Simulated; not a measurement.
**One shape, several levels: [CHO2]− (formate(1-))**

Wanted: a comparison of 6 runs (B3LYP/STO-3G, CAM-B3LYP/STO-3G, UB3LYP/STO-3G, UPBE0/STO-3G, r2SCAN0/STO-3G, CCSDTQ/STO-3G) of [CHO2]− (formate(1-)). 

Program for the calculation: unnamed code.

### Step 1. The system as given

The species is [CHO2]− (4 atoms), typed as a singlet with charge -1. As SMILES, `O=C[O-]`. The start is not the relaxed shape. At this shape the atoms don't form one bonded unit as the SMILES string has it.

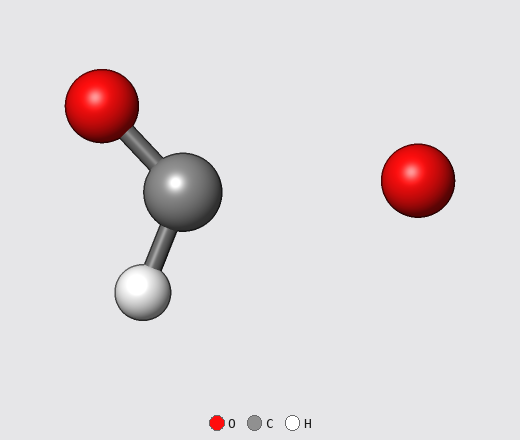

The structure, seen from a chosen angle (oxygen red, carbon grey, hydrogen white).

### Step 2. A single-point energy at B3LYP/STO-3G (run 1)

The input, run.yaml:

```yaml
crystal:
  periodic: [false, false, false]
  atoms:
    - symbol: O
      position_ang: [-2.359032, 0.063009, 0.828834]
    - symbol: C
      position_ang: [-0.008510, -0.020630, 0.007780]
    - symbol: O
      position_ang: [0.790720, -0.973690, -0.058790]
    - symbol: H
      position_ang: [0.401570, 0.973130, -0.367300]
basis:
  gaussian:
    orbitals: STO-3G
magnetization:
  spin_polarized: false
accuracy: high
hamiltonian:
  xc: {name: B3LYP}
total_charge: -1
```

Launch:

```console
dft run run.yaml --threads 1 --pin off --max-ram 3480MiB --events-out events.jsonl --progress --plain --runs-dir runs
```

What it wrote:

```text
Warning: RAYON_NUM_THREADS=1 ignored (pool sized by the plan → 1); use --threads N
Functional definition: B3LYP
  name "B3LYP"
  parameter a0 = 0.2
  parameter ax = 0.72
  parameter ac = 0.81
  exchange = (1 - a0 - ax)*slater_x + ax*b88_x + a0*exact_x
  correlation = (1 - ac)*vwn_rpa_c + ac*lyp_c
262 factors; integrals over basis functions are off by at most 2.1e-8 eV
mean field evaluation 1: about -5040.9510 eV, gradient 5.1e1 eV
mean field evaluation 2: about -4792.9260 eV, gradient 7.8e1 eV
mean field evaluation 4: about -4946.9952 eV, gradient 1.5e2 eV
mean field evaluation 8: about -5065.4452 eV, gradient 4.1e0 eV
mean field evaluation 16: about -5065.5369 eV, gradient 1.4e-8 eV
mean field -5065.53691319 eV, -186.1550480153 hartree, gradient 1.5e-8 eV, S^2 0.000000; 0 other end points of the search recorded, 0 dependent functions left out
reference -5065.53693381 eV, -186.1550487731 hartree; 12, 12 occupied and 4, 4 virtual orbitals, 262 factors
Total energy: -5065.53693381 eV, -186.1550487731 hartree
```

It took 0.48 s on 1 thread of Intel Xeon 6975P-C (Granite Rapids), shared host.

### Step 3. A single-point energy at CAM-B3LYP/STO-3G (run 2)

The input, run.yaml:

```yaml
crystal:
  periodic: [false, false, false]
  atoms:
    - {symbol: O, position_ang: [-2.359032, 0.063009, 0.828834]}
    - {symbol: C, position_ang: [-0.008510, -0.020630, 0.007780]}
    - {symbol: O, position_ang: [0.790720, -0.973690, -0.058790]}
    - {symbol: H, position_ang: [0.401570, 0.973130, -0.367300]}
basis:
  gaussian:
    orbitals: STO-3G
total_charge: -1
hamiltonian:
  xc: {name: CAM-B3LYP}
accuracy: high
```

Launch:

```console
dft run run.yaml --threads 1 --pin off --max-ram 3480MiB --events-out events.jsonl --progress --plain --runs-dir runs
```

What it wrote:

```text
Warning: RAYON_NUM_THREADS=1 ignored (pool sized by the plan → 1); use --threads N
Functional definition: CAM-B3LYP
  name "CAM-B3LYP"
  parameter alpha = 0.19
  parameter beta = 0.46
  parameter omega = 0.33/bohr
  parameter ac = 0.81
  exchange = (1 - alpha - beta)*b88_x + beta*b88_x_sr(omega) + alpha*exact_x + beta*exact_x_lr(omega)
  correlation = (1 - ac)*vwn5_c + ac*lyp_c
262 factors; integrals over basis functions are off by at most 2.1e-8 eV
144 factors; integrals over basis functions are off by at most 1.3e-9 eV
mean field evaluation 1: about -5038.3716 eV, gradient 4.3e1 eV
mean field evaluation 2: about -4802.8442 eV, gradient 5.3e1 eV
mean field evaluation 4: about -4994.5729 eV, gradient 5.8e1 eV
mean field evaluation 8: about -5062.7289 eV, gradient 4.5e0 eV
mean field evaluation 16: about -5062.8684 eV, gradient 2.6e-8 eV
mean field -5062.86839412 eV, -186.0569817484 hartree, gradient 2.8e-8 eV, S^2 0.000000; 0 other end points of the search recorded, 0 dependent functions left out
reference -5062.86840414 eV, -186.0569821168 hartree; 12, 12 occupied and 4, 4 virtual orbitals, 262 factors
Total energy: -5062.86840414 eV, -186.0569821168 hartree
```

Run time: 0.66 s. Hardware: 1 thread of Intel Xeon 6975P-C (Granite Rapids), shared host.

Run 3 isn't shown in full; the table further down has it.

### Step 4. The energy at UPBE0/STO-3G (run 4)

Changes to run.yaml since step 3:

```diff
@@ -8,7 +8,6 @@
 basis:
-  gaussian:
-    orbitals: STO-3G
+  gaussian: {orbitals: STO-3G}
 total_charge: -1
-hamiltonian:
-  xc: {name: CAM-B3LYP}
+magnetization: {spin_polarized: true}
+hamiltonian: {xc: pbe0}
 accuracy: high
```

Launch:

```console
dft run run.yaml --threads 1 --pin off --max-ram 3480MiB --events-out events.jsonl --progress --plain --runs-dir runs
```

What it wrote, cut to the lines that bear on the results:

```text
Warning: RAYON_NUM_THREADS=1 ignored (pool sized by the plan → 1); use --threads N
Functional definition: PBE0
  name "PBE0"
[...]
262 factors; integrals over basis functions are off by at most 2.1e-8 eV
[...]
mean field -5061.61895169 eV, -186.0110655860 hartree, gradient 1.2e-8 eV, S^2 0.922950; 7 other end points of the search recorded, 0 dependent functions left out
reference -5061.61895258 eV, -186.0110656189 hartree; 12, 12 occupied and 4, 4 virtual orbitals, 262 factors
Total energy: -5061.61895258 eV, -186.0110656189 hartree
```

It took 8.4 s on 1 thread of Intel Xeon 6975P-C (Granite Rapids), shared host; peak memory 0.12 GiB.

Run 5 isn't shown in full; the table further down has it.

### Step 5. The energy at CCSDTQ/STO-3G (run 6)

The input, in.yaml:

```yaml
crystal:
  periodic: [false, false, false]
  atoms:
    - symbol: O
      position_ang: [-2.359032, 0.063009, 0.828834]
    - symbol: C
      position_ang: [-0.008510, -0.020630, 0.007780]
    - symbol: O
      position_ang: [0.790720, -0.973690, -0.058790]
    - symbol: H
      position_ang: [0.401570, 0.973130, -0.367300]
basis:
  gaussian:
    orbitals: STO-3G
total_charge: -1
correlation:
  method: ccsdtq
  frozen_orbitals: {C: 1, H: 0, O: 1}
accuracy: high
scf:
  omitted_lower_state_checks: [cluster_reference, increment]
```

Launch:

```console
dft run in.yaml --threads 1 --pin off --max-ram 3480MiB --events-out events.jsonl --progress --plain --runs-dir runs
```

What it wrote:

```text
Warning: RAYON_NUM_THREADS=1 ignored (pool sized by the plan → 1); use --threads N
[... 14 lines left out ...]
3 core orbitals not correlated: weight in the atoms' cores, before any rotation towards them, 1.000 or more for the frozen orbitals, at most 0.000 for the correlated occupied ones
[... 253 lines left out ...]
Total energy: -5044.58965087 eV, -185.3852503237 hartree
Checks for a lower state left out: cluster_reference, increment
```

It took 23 s on 1 thread of Intel Xeon 6975P-C (Granite Rapids), shared host; peak memory 0.15 GiB.

### Step 6. All runs side by side

| run | level | frozen core orbitals | energy (Eh) | wall time |
| --- | --- | --- | --- | --- |
| 1 | B3LYP/STO-3G | – | -186.155049 | 0.48 s |
| 2 | CAM-B3LYP/STO-3G | – | -186.056982 | 0.66 s |
| 3 | UB3LYP/STO-3G | – | -186.188328 | 3.9 s |
| 4 | UPBE0/STO-3G | – | -186.011066 | 8.4 s |
| 5 | r2SCAN0/STO-3G | – | -186.063982 | 1.1 s |
| 6 | CCSDTQ/STO-3G | 3 | -185.385250 | 23 s |

### Step 7. Results

```
                                          quantity          value
                               run 6: total energy  -185.38525 Eh
run 6: correlation energy (3 core orbitals frozen)     -159.5 mEh
                              run 6: T1 diagnostic          0.062
```

What this shows: Totals of different functionals can't be ranked against each other. Spin contamination: run 3 ⟨S²⟩ = 0.88, run 4 ⟨S²⟩ = 0.92. All runs together took 37 s, the longest 23 s.
